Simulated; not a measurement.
## Dielectric response of KCl (001) films

Wanted: ε of rocksalt KCl (001) by finite fields on slabs, and the band edges against the vacuum where run.

Calculated with an electronic-structure code; plane-wave DFT, LDA, built-in PAW.

## (1) The starting structure

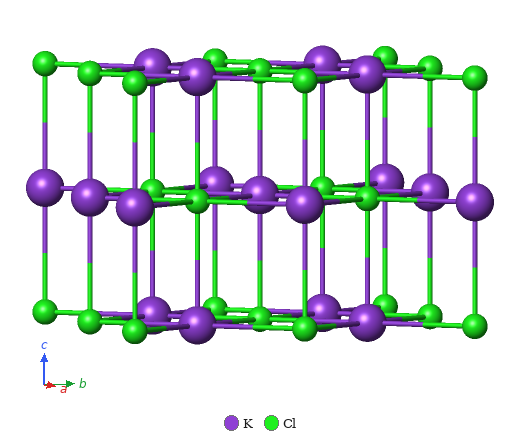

Start, viewed from the side, with the c axis up; potassium purple, chlorine green. 2×2×1 cells are drawn. Some periodic images of atoms are drawn too.

The cell holds 6 atoms: 3 K and 3 Cl. Cell: a = 4.448 Å, b = 4.448 Å, c = 24.290 Å, α = 90.0°, β = 90.0°, γ = 90.0°. It derives from KCl (rocksalt KCl). Vacuum lies along c.

## (2) Relaxing the film, 6 atoms, units 3

The structure is relaxed first, because levels and dipoles at a surface follow the positions of the outer atoms.

File input.yaml:

```yaml
crystal:
  lattice:
    - [4.44770165, 0.0, 0.0]
    - [0.0, 4.44770165, 0.0]
    - [0.0, 0.0, 24.29]
  atoms:
    - { symbol: K, position: [0.5, 0.5, 0.3705228489] }
    - { symbol: Cl, position: [0.0, 0.0, 0.3705228489] }
    - { symbol: K, position: [0.0, 0.0, 0.5] }
    - { symbol: Cl, position: [0.5, 0.5, 0.5] }
    - { symbol: K, position: [0.5, 0.5, 0.6294771511] }
    - { symbol: Cl, position: [0.0, 0.0, 0.6294771511] }
kpoints:
  mp_grid: { grid: [6, 6, 1] }
hamiltonian:
  xc: lda
scf:
  occupations: { method: fixed }
  convergence: { dr2_threshold: 1.0e-09 }
efield:
  axis: 3
  dipole_correction: true
  ramp_position: 0.97
  ramp_width: 0.06
relax:
  f_tol: 0.003
  max_steps: 100
output:
  write_potential: true
  write_density: true
  volumetric_format: npy
```

The run is started by

```sh
> dft run input.yaml --threads 4 --pin off --max-ram 12288MiB --backend cpu --events-out ev --progress --plain --runs-dir out
```

Numbers of over 12 decimals in the logs are rounded to 6 here.

Log:

```text
Engine: dft, aarch64-unknown-linux-gnu
Pseudopotentials: kind: paw
Pseudopotential: K, paw, valence charge 9, recommended cutoff 420 eV (normal), K.paw
Pseudopotential: Cl, paw, valence charge 7, recommended cutoff 420 eV (normal), Cl.paw
Functional definition: SPW92
  exchange = slater_x
  correlation = pw_c
Crystal: 6 atoms, lattice volume = 480.506 Å³
Basis set: ecut = 420 eV, 9481 PW (Γ)
Bands: 30, of which v1, the nominal top of the filled ones, is band 24 counted from 1 (23 counted from 0)
Symmetry: 8 space group operations
k-points: 10 of 36
Non-local potential: K, projectors of the file, l = 0: 3, l = 1: 2, l = 2: 2
Non-local potential: Cl, projectors of the file, l = 0: 2, l = 1: 2, l = 2: 2
PAW form: soft (Blöchl's): semilocal exchange-correlation on the pseudo side does not see the compensation charge
PAW frozen core: K, regenerated for the run's functional, and the local potential with it (the file was generated under x = pbe(κ = 0.804, μ = 0.219515), c = pbe(β = 0.066725))
PAW frozen core: Cl, regenerated for the run's functional, and the local potential with it (the file was generated under x = pbe(κ = 0.804, μ = 0.219515), c = pbe(β = 0.066725))
PAW one-centre angular grid: K, 110 points (default); XC on 64 Gauss nodes
PAW one-centre angular grid: Cl, 110 points (default); XC on 64 Gauss nodes
Initial density: superposition of atomic densities (neutral atoms: chi_scale 0, normalization atom), corrected by the library's trained network
Initial wavefunctions: pseudopotential atomic-orbital guess
Functional: x = slater, c = lda
SCF iter   1: F=—  HF=-7632.293559 eV  |F-HF|=—  |Δ(HF+E_count)|=         —  Δρ=3.81e-3  dr2=7.12e-2  ethr=1.77e-3  p=-0.000 e·Å  D=-2.21e-14 V/Å  ΔV_dip=0.00 eV  dr2_dipole=2.62e-11  V_vac-E_F(+/−)=6.18/6.18 eV  ⟨swp⟩=5.6  Hψ=1168  notcnv=0  defer=32
efield: sawtooth ramp at fractional position 0.9700 (set: `efield.ramp_position`, or a place that a band, a saddle search or an elastic batch's reference lends), width 0.0600; the density the first Hamiltonian is built on has a dipole p = -0.000 e·Å; the dipole correction subtracts the counter field D = -2.21e-14 V/Å, which shifts the + side's vacuum level by +0.00 eV against the − side's; the planar-averaged density in the ramp window peaks in size at 1.6e-6 e/Å³
preconditioner: auto → Resta (q_TF=auto, 1.858 Å⁻¹)  ε∞=1.7  [insulator: Δε(μ)=4.632 eV  Ē_g=13.362 eV  n_scr=50 (ndim 8)  ℏωp=11.0 eV  f_vac=0.596  ε∞_Penn≈1.7  vacuum switching on, ρ_ref=1.3e-2 e/Å³]
SCF iter   2: F=—  HF=-7632.273015 eV  |F-HF|=—  |Δ(HF+E_count)|=   2.05e-2  Δρ=1.81e-3  dr2=8.20e-3  ethr=1.48e-4  p=-0.000 e·Å  D=-1.26e-6 V/Å  ΔV_dip=0.00 eV  dr2_dipole=4.01e-11  V_vac-E_F(+/−)=6.31/6.31 eV  ⟨swp⟩=2.0  Hψ=491  notcnv=0  defer=36
density mixer auto → msr1: gapped (density of states about μ 0.00 of a free-electron gas's, 50 screened modes)
SCF iter   3: F=—  HF=-7632.270862 eV  |F-HF|=—  |Δ(HF+E_count)|=   2.15e-3  Δρ=5.06e-4  dr2=8.09e-4  ethr=1.71e-5  p=0.000 e·Å  D=1.36e-6 V/Å  ΔV_dip=-0.00 eV  dr2_dipole=1.15e-11  V_vac-E_F(+/−)=6.33/6.33 eV  ⟨swp⟩=2.6  Hψ=316  notcnv=0  defer=40
SCF iter   4: F=—  HF=-7632.270701 eV  |F-HF|=—  |Δ(HF+E_count)|=   1.60e-4  Δρ=4.14e-5  dr2=5.02e-6  ethr=1.68e-6  p=0.000 e·Å  D=5.51e-8 V/Å  ΔV_dip=-0.00 eV  dr2_dipole=2.29e-12  V_vac-E_F(+/−)=6.34/6.34 eV  ⟨swp⟩=2.7  Hψ=419  notcnv=0  defer=40
SCF iter   5: F=—  HF=-7632.270709 eV  |F-HF|=—  |Δ(HF+E_count)|=   7.51e-6  Δρ=1.45e-5  dr2=5.96e-7  ethr=1.05e-8  p=0.000 e·Å  D=6.97e-7 V/Å  ΔV_dip=-0.00 eV  dr2_dipole=1.36e-12  V_vac-E_F(+/−)=6.34/6.34 eV  ⟨swp⟩=2.1  Hψ=503  notcnv=0  defer=32
SCF iter   6: F=—  HF=-7632.270772 eV  |F-HF|=—  |Δ(HF+E_count)|=   6.35e-5  Δρ=3.96e-6  dr2=1.01e-7  ethr=1.24e-9  p=0.000 e·Å  D=2.17e-7 V/Å  ΔV_dip=-0.00 eV  dr2_dipole=3.18e-13  V_vac-E_F(+/−)=6.34/6.34 eV  ⟨swp⟩=2.0  Hψ=508  notcnv=0  defer=27
SCF iter   7: F=—  HF=-7632.270772 eV  |F-HF|=—  |Δ(HF+E_count)|=   1.18e-8  Δρ=4.78e-7  dr2=1.01e-9  ethr=2.10e-10  p=0.000 e·Å  D=3.61e-7 V/Å  ΔV_dip=-0.00 eV  dr2_dipole=2.33e-16  V_vac-E_F(+/−)=6.34/6.34 eV  ⟨swp⟩=2.0  Hψ=494  notcnv=0  defer=27
SCF iter   8: F=-7632.270772 eV  HF=-7632.270772 eV  |F-HF|=2.64e-11  |Δ(HF+E_count)|=  1.49e-10  Δρ=1.58e-7  dr2=1.05e-10  ethr=2.08e-12  p=0.000 e·Å  D=3.69e-7 V/Å  ΔV_dip=-0.00 eV  dr2_dipole=1.07e-12  V_vac-E_F(+/−)=6.34/6.34 eV  ⟨swp⟩=6.3  Hψ=1525  notcnv=0
SCF 1 converged in 8 iterations: F = -7632.270772 eV  dr2 = 1.05e-10
  greatest PAW one-centre occupation: 0.985 electrons in one spin orbital (limit 2), on the K atom at site 2 (counted from 0), in its partial waves of l = 0
relax step   1: F+E_penalty+E_count = -7632.27077245 eV  Δ(F+E_penalty+E_count) = +0.000e0 eV  max|allowed force component| = 1.807e-1 eV/Å  Δτ_max = 0.0000 Å  (8 SCF iters, accepted)
Initial density: handed on by an earlier stage of this run
Initial wavefunctions: those handed on with the density
iter 1 solved again at ethr=3.53e-5 eV; its pass at ethr=3.10e-3 eV (dr2=1.69e-2 eV) is discarded
SCF iter   1: F=—  HF=-7632.308471 eV  |F-HF|=—  |Δ(HF+E_count)|=         —  Δρ=1.28e-3  dr2=1.75e-2  ethr=3.53e-5  p=0.000 e·Å  D=3.69e-7 V/Å  ΔV_dip=-0.00 eV  dr2_dipole=3.24e-13  V_vac-E_F(+/−)=6.36/6.36 eV  ⟨swp⟩=2.2  Hψ=1222  notcnv=0  defer=40
efield: sawtooth ramp at fractional position 0.9700 (set: `efield.ramp_position`, or a place that a band, a saddle search or an elastic batch's reference lends), width 0.0600; the density the first Hamiltonian is built on has a dipole p = 0.000 e·Å; the dipole correction subtracts the counter field D = 3.69e-7 V/Å, which shifts the + side's vacuum level by -0.00 eV against the − side's; the planar-averaged density in the ramp window peaks in size at 6.0e-8 e/Å³
preconditioner: auto → Resta (q_TF=auto, 1.858 Å⁻¹)  ε∞=1.7  [insulator: Δε(μ)=4.889 eV  Ē_g=13.548 eV  n_scr=50 (ndim 8)  ℏωp=11.0 eV  f_vac=0.603  ε∞_Penn≈1.7  vacuum switching on, ρ_ref=1.3e-2 e/Å³]
SCF iter   2: F=—  HF=-7632.306512 eV  |F-HF|=—  |Δ(HF+E_count)|=   1.96e-3  Δρ=5.65e-4  dr2=1.48e-3  ethr=3.53e-5  p=0.000 e·Å  D=2.07e-7 V/Å  ΔV_dip=-0.00 eV  dr2_dipole=1.23e-14  V_vac-E_F(+/−)=6.35/6.35 eV  ⟨swp⟩=3.4  Hψ=414  notcnv=0  defer=40  κ⁻¹=1.0e0(r=1)
density mixer auto → broyden: gapped, where msr1 would fit the directions that read negative (density of states about μ 0.00 of a free-electron gas's, 50 screened modes)
[...]
SCF iter   4: F=—  HF=-7632.315411 eV  |F-HF|=—  |Δ(HF+E_count)|=   4.33e-4  Δρ=4.58e-5  dr2=9.98e-6  ethr=6.69e-7  p=0.000 e·Å  D=2.48e-7 V/Å  ΔV_dip=-0.00 eV  dr2_dipole=7.80e-15  V_vac-E_F(+/−)=6.41/6.41 eV  ⟨swp⟩=3.8  Hψ=447  notcnv=0  defer=39  κ⁻¹=5.5e-4(r=3)
SCF iter   5: F=—  HF=-7632.315425 eV  |F-HF|=—  |Δ(HF+E_count)|=   1.42e-5  Δρ=1.27e-5  dr2=6.21e-7  ethr=2.08e-8  p=0.000 e·Å  D=2.86e-7 V/Å  ΔV_dip=-0.00 eV  dr2_dipole=1.45e-14  V_vac-E_F(+/−)=6.41/6.41 eV  ⟨swp⟩=2.0  Hψ=481  notcnv=0  defer=36  κ⁻¹=4.2e-5(r=4)
SCF iter   6: F=—  HF=-7632.315500 eV  |F-HF|=—  |Δ(HF+E_count)|=   7.50e-5  Δρ=3.92e-6  dr2=4.97e-8  ethr=1.29e-9  p=0.000 e·Å  D=2.44e-7 V/Å  ΔV_dip=-0.00 eV  dr2_dipole=5.75e-15  V_vac-E_F(+/−)=6.41/6.41 eV  ⟨swp⟩=2.5  Hψ=431  notcnv=0  defer=35  κ⁻¹=4.8e-6(r=5)
SCF iter   7: F=—  HF=-7632.315500 eV  |F-HF|=—  |Δ(HF+E_count)|=   4.11e-8  Δρ=8.95e-7  dr2=2.52e-9  ethr=1.04e-10  p=0.000 e·Å  D=2.10e-7 V/Å  ΔV_dip=-0.00 eV  dr2_dipole=3.57e-14  V_vac-E_F(+/−)=6.41/6.41 eV  ⟨swp⟩=2.0  Hψ=460  notcnv=0  defer=35  κ⁻¹=5.5e-8(r=6)
SCF iter   8: F=-7632.315500 eV  HF=-7632.315500 eV  |F-HF|=2.16e-10  |Δ(HF+E_count)|=   4.42e-9  Δρ=2.24e-7  dr2=3.12e-10  ethr=2.08e-12  p=0.000 e·Å  D=3.19e-7 V/Å  ΔV_dip=-0.00 eV  dr2_dipole=1.61e-12  V_vac-E_F(+/−)=6.41/6.41 eV  ⟨swp⟩=7.3  Hψ=1638  notcnv=0
SCF 3 converged in 8 iterations: F = -7632.315500 eV  dr2 = 3.12e-10
relax step   3: F+E_penalty+E_count = -7632.31550042 eV  Δ(F+E_penalty+E_count) = -6.921e-3 eV  max|allowed force component| = 4.981e-2 eV/Å  Δτ_max = 0.0951 Å  (8 SCF iters, accepted)
[...]
relax step   4: F+E_penalty+E_count = -7632.31740623 eV  Δ(F+E_penalty+E_count) = -1.906e-3 eV  max|allowed force component| = 5.335e-3 eV/Å  Δτ_max = 0.0335 Å  (7 SCF iters, accepted)
SCF iter   1: F=—  HF=-7632.317360 eV  |F-HF|=—  |Δ(HF+E_count)|=         —  Δρ=3.37e-5  dr2=3.22e-5  ethr=4.23e-7  p=0.000 e·Å  D=1.28e-7 V/Å  ΔV_dip=-0.00 eV  dr2_dipole=1.74e-14  V_vac-E_F(+/−)=6.44/6.44 eV  ⟨swp⟩=2.1  Hψ=558  notcnv=0  defer=40
efield: sawtooth ramp at fractional position 0.9700 (set: `efield.ramp_position`, or a place that a band, a saddle search or an elastic batch's reference lends), width 0.0600; the density the first Hamiltonian is built on has a dipole p = 0.000 e·Å; the dipole correction subtracts the counter field D = 1.28e-7 V/Å, which shifts the + side's vacuum level by -0.00 eV against the − side's; the planar-averaged density in the ramp window peaks in size at 2.5e-7 e/Å³
preconditioner: auto → Resta (q_TF=auto, 1.858 Å⁻¹)  ε∞=1.7  [insulator: Δε(μ)=4.858 eV  Ē_g=13.467 eV  n_scr=50 (ndim 8)  ℏωp=11.0 eV  f_vac=0.608  ε∞_Penn≈1.7  vacuum switching on, ρ_ref=1.3e-2 e/Å³]
SCF iter   2: F=—  HF=-7632.317345 eV  |F-HF|=—  |Δ(HF+E_count)|=   1.50e-5  Δρ=1.59e-5  dr2=1.18e-6  ethr=6.72e-8  p=0.000 e·Å  D=1.66e-7 V/Å  ΔV_dip=-0.00 eV  dr2_dipole=1.07e-14  V_vac-E_F(+/−)=6.43/6.43 eV  ⟨swp⟩=2.0  Hψ=457  notcnv=0  defer=22  κ⁻¹=1.0e0(r=1)
density mixer auto → broyden: gapped, where msr1 would fit the directions that read negative (density of states about μ 0.00 of a free-electron gas's, 50 screened modes)
SCF iter   3: F=—  HF=-7632.317420 eV  |F-HF|=—  |Δ(HF+E_count)|=   7.55e-5  Δρ=6.43e-6  dr2=2.02e-7  ethr=2.46e-9  p=0.000 e·Å  D=1.97e-7 V/Å  ΔV_dip=-0.00 eV  dr2_dipole=7.50e-15  V_vac-E_F(+/−)=6.43/6.43 eV  ⟨swp⟩=2.6  Hψ=461  notcnv=0  defer=16  κ⁻¹=1.5e-2(r=2)
SCF iter   4: F=—  HF=-7632.317420 eV  |F-HF|=—  |Δ(HF+E_count)|=   1.96e-8  Δρ=1.54e-6  dr2=5.18e-9  ethr=4.22e-10  p=0.000 e·Å  D=1.60e-7 V/Å  ΔV_dip=-0.00 eV  dr2_dipole=8.79e-17  V_vac-E_F(+/−)=6.43/6.43 eV  ⟨swp⟩=2.0  Hψ=467  notcnv=0  defer=16  κ⁻¹=2.3e-4(r=3)
SCF iter   5: F=-7632.317420 eV  HF=-7632.317420 eV  |F-HF|=1.98e-10  |Δ(HF+E_count)|=   1.64e-9  Δρ=4.18e-7  dr2=5.00e-10  ethr=2.08e-12  p=0.000 e·Å  D=1.63e-7 V/Å  ΔV_dip=-0.00 eV  dr2_dipole=1.05e-12  V_vac-E_F(+/−)=6.43/6.43 eV  ⟨swp⟩=7.3  Hψ=1638  notcnv=0
SCF 5 converged in 5 iterations: F = -7632.317420 eV  dr2 = 5.00e-10
relax step   5: F+E_penalty+E_count = -7632.31742003 eV  Δ(F+E_penalty+E_count) = -1.380e-5 eV  max|allowed force component| = 6.617e-4 eV/Å  Δτ_max = 0.0027 Å  (5 SCF iters, accepted)
NSCF: frozen V_eff on 10 k-points
the band table was solved once a step of the walk had ended and its energy, with any forces and stress, was formed, with the checks that follow a solve (1963 applications of the Hamiltonian). They found nothing against the state; the energy, forces and stress were not computed again (output.eigenvalues in the input reference)
WARN: The output density's exchange-correlation potential varies sharply where the density is thin. Do not read a vacuum level from v_tot or v_xc, or from such a field of the output density. On a cell that repeats whose density bears no net charge and no dipole along the vacuum's axis use v_es (v_loc + v_h of the components); under efield.dipole_correction with no amplitude use v_es + v_field, which holds any externa [...]
SCF converged after 5 iterations
Stability not checked: this state was not tested for a lower state beside it, because the mixer in use, unlike msr1, does not test its closes by its own steps (another_mixer; see scf.mixing.algorithm and scf.lower_state_search)
Free energy (F): -7632.317420 eV
Harris-Foulkes:  -7632.317420 eV  (|F-HF|=1.98e-10)
Internal energy: -7632.317420 eV  (E = F + TS)
E sigma→0 (E₀):  -7632.317420 eV
Fermi energy:    -3.673846 eV
Dipole field:    D = -0.000001 V/Å  (p = -0.000002 e·Å, saw-weighted, corrected)
Work function:   Φ+ = 6.4323 eV   Φ− = 6.4322 eV
Levels:          The Fermi level and band energies are counted from a zero that moves with the ramp; work functions are not
--- Per-component energies (eV) ---
  E_band       = -610.541566
  E_kinetic    = 1244.668946
  E_local      = -20249.418347  (includes V_loc(G=0)·N_el)
  E_nonlocal   = 136.576680
  E_hartree    = 9599.553199
  E_xc         = -716.982191
  E_vxc        = -855.386213  (∫ρ·V_xc dr)
  E_paw        = -4103.781980  (= ΣΔE_a)
  E_vpaw       = -86.090295  (= ΣTr[D̂ρ^β])
  E_aug_tail   = 0.000287  (compensation charges beyond the density's cutoff)
  E_efield     = 0.000000  (sawtooth field / dipole correction)
  E_vefield    = 0.000000  (∫n·V_field dr)
  E_ewald      = 6455.722012
  E_core_change = 1.343975  (= ΣΔE_core)
  E_smearing   = -0.000000  (= −TS)
  E_closure    = -0.000000  (closes the sum)
  Σ components = -7632.317420   (vs F -7632.317420, Δ=0.00e0)
--- Forces (eV/Å), atoms counted from 1 ---
  atom   1  K     -0.00000000     0.00000000     0.00066179
  atom   2  Cl     0.00000000     0.00000000    -0.00027307
  atom   3  K      0.00000000     0.00000000     0.00000003
  atom   4  Cl     0.00000000     0.00000000    -0.00000002
  atom   5  K      0.00000000     0.00000000    -0.00066167
  atom   6  Cl    -0.00000000     0.00000000     0.00027318
  max |Σ_I F_I| component: 2.39e-7 eV/Å
--- Band table (eV; the first three rows and the last of 10) ---
  k-point 0: bands = [... 20 lower, -3.7272, -3.7272, -3.6738, -3.6738, 1.1833, 1.6725, 2.4739, 2.5503, ... 2 higher]
  k-point 1: bands = [... 20 lower, -3.8832, -3.7822, -3.7544, -3.7393, 1.5732, 1.9443, 2.7094, 2.9160, ... 2 higher]
  k-point 2: bands = [... 20 lower, -3.9268, -3.8889, -3.8662, -3.8028, 2.4368, 2.5939, 3.2859, 3.6897, ... 2 higher]
  k-point 9: bands = [... 20 lower, -3.9616, -3.9616, -3.9342, -3.7193, 2.8272, 2.8272, 3.9046, 3.9046, ... 2 higher]
--- Relaxed structure (5 steps of the walk, 5 accepted, 0 SCFs on fresh bases) ---
  F+E_penalty+E_count = -7632.31742003 eV   max|allowed force component| = 6.617e-4 eV/Å
  atoms:
    - { symbol: K, position: [0.5, 0.5, 0.377147] }
    - { symbol: Cl, position: [0, 0.0, 0.376070] }
    - { symbol: K, position: [0, 0.0, 0.500000] }
    - { symbol: Cl, position: [0.5, 0.5, 0.500000] }
    - { symbol: K, position: [0.5, 0.5, 0.622853] }
    - { symbol: Cl, position: [0, 0.0, 0.623930] }
```

It took 12 s on 4 threads of Arm Neoverse V1, shared host; peak memory 0.67 GiB.

Step by step:

| step | energy less that of the first step (eV) | largest force component (eV/Å) |
| --- | --- | --- |
| 1 | 0.0000 | 0.1807 |
| 2 | -0.0378 | 0.0735 |
| 3 | -0.0447 | 0.0498 |
| 4 | -0.0466 | 0.0053 |
| 5 | -0.0466 | 0.0007 |

The run keeps the 8 symmetry operations that it works with, so distortions that break them were not tested.

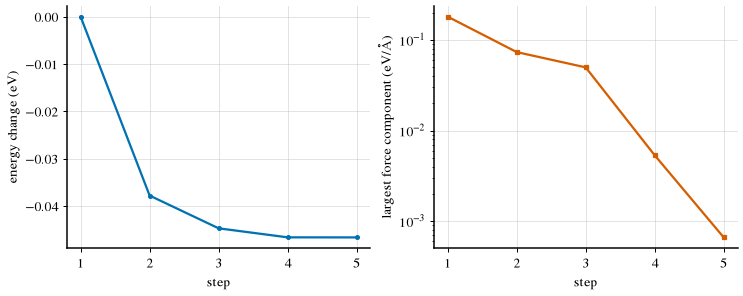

Energy and largest force along the relaxation.

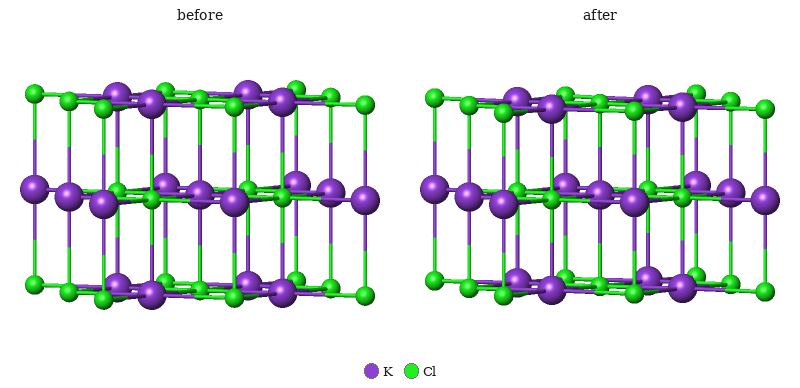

The structure before and after the relaxation, drawn at the same scale.

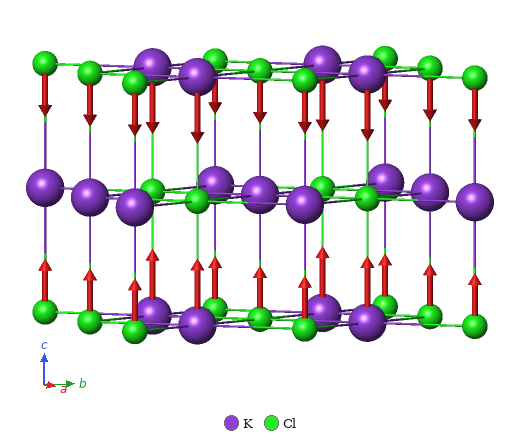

Displacements in the relaxation, exaggerated; the longest in the cell stands for 0.16 Å. 2×2×1 cells are drawn. Some periodic images of atoms are drawn too.

The atoms that moved most (Å):

| atom | dx | dy | dz | length |
| --- | --- | --- | --- | --- |
| K5 | 0.000 | 0.000 | -0.161 | 0.161 |
| K1 | 0.000 | 0.000 | 0.161 | 0.161 |
| Cl2 | 0.000 | 0.000 | 0.135 | 0.135 |
| Cl6 | 0.000 | 0.000 | -0.135 | 0.135 |

The relaxed structure:

```cif
data_structure
_symmetry_space_group_name_H-M 'P 1'
_symmetry_Int_Tables_number 1
_cell_length_a 4.4477
_cell_length_b 4.4477
_cell_length_c 24.2900
_cell_angle_alpha 90.000
_cell_angle_beta 90.000
_cell_angle_gamma 90.000
_cell_volume 480.51
loop_
_atom_site_label
_atom_site_type_symbol
_atom_site_fract_x
_atom_site_fract_y
_atom_site_fract_z
_atom_site_occupancy
K1 K 0.50000 0.50000 0.37715 1
Cl2 Cl 0.00000 0.00000 0.37607 1
K3 K 0.00000 0.00000 0.50000 1
Cl4 Cl 0.50000 0.50000 0.50000 1
K5 K 0.50000 0.50000 0.62285 1
Cl6 Cl 0.00000 0.00000 0.62393 1
```

This step gave:

- gap on the k-mesh: 4.857 eV
- dipole along the normal: -1.93e-6 e·Å
- ionisation energy, upper face: 6.432 eV
- electron affinity, upper face: 1.575 eV

Running mean over 3.145 Å of the planar mean; the ramp of the sawtooth is left out. The electron's electrostatic potential energy less the highest filled level by z:

| z (Å) | electron's electrostatic potential energy less the highest filled level (eV) |
| --- | --- |
| 3 | 6.43 |
| 4 | 6.43 |
| 5 | 6.43 |
| 6 | 6.40 |
| 7 | 5.80 |
| 8 | 2.62 |
| 9 | 1.70 |
| 10 | 1.48 |
| 11 | 1.29 |
| 12 | 1.70 |
| 13 | 1.48 |
| 14 | 1.29 |
| 15 | 1.68 |
| 16 | 2.05 |
| 17 | 5.04 |
| 18 | 6.36 |
| 19 | 6.43 |
| 20 | 6.43 |
| 21 | 6.43 |

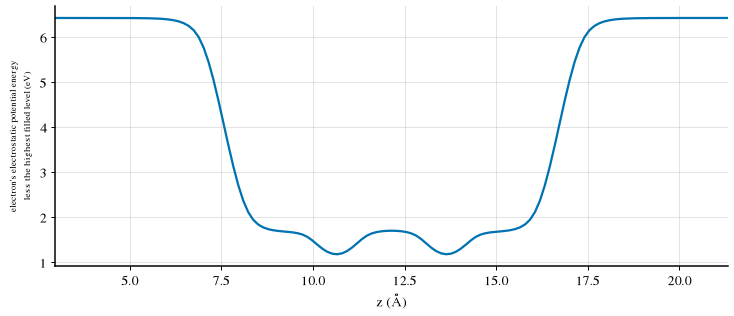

Electron's electrostatic potential energy less the highest filled level, plotted against z.

The relaxation took 5 steps and lowered the energy by 0.047 eV; the largest force on the free atoms ends at 6.6e-4 eV/Å.

The gap is 4.86 eV, with the valence edge 6.43 eV and the conduction edge 1.58 eV under the upper vacuum level.

(Part 1 of 5 ends here.)

[Logs are printed without paths, hosts, clocks, repeated set-up lines and the standing remarks that a program may print on its own settings, such as how far it seeks lower states.]

[Hosts, paths, dates, database ids (printed as entryN), source tags and the programs' standing remarks are cut or masked in the printed files.]

[Maps of the electrostatic potential energy from the program leave out the sawtooth potential of an applied field or a dipole correction, so their vacuum need not be flat; planar profiles and work functions include it.]
